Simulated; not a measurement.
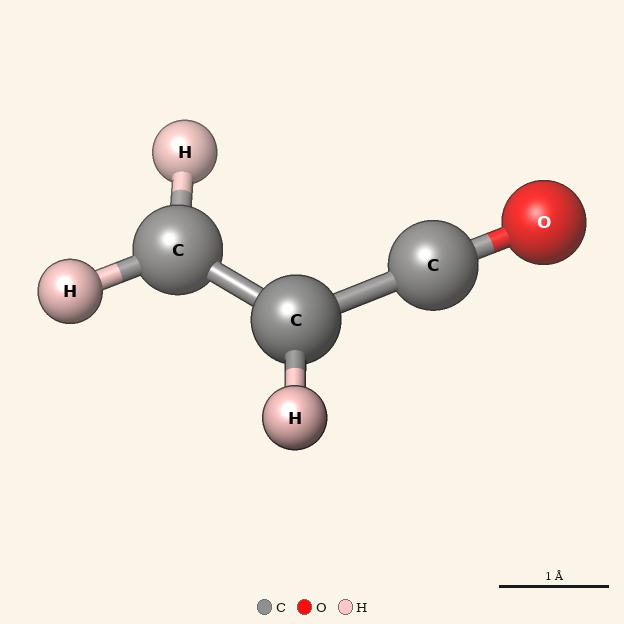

Distant atoms are faded towards the background colour. Charge +1, singlet. The geometry was computed by an optimisation with PBE0-D4/def2-TZVP. No frequency run is at hand to confirm it as a minimum. Masses are those of the most abundant isotopes; constants are for the rigid equilibrium geometry.

What kind of rotor is it, and what are its rotational constants in cm⁻¹?

Answer. An asymmetric top (Cs): A = 1.55, B = 0.168, C = 0.151 cm⁻¹. Ray's parameter κ is −0.98, close to the prolate limit.

Run time: the PBE0-D4/def2-TZVP run behind this (7 atoms in its input) took 8 s (wall time) on 2 threads of Intel Xeon 6975P-C. The host was shared, and the program was a development build.
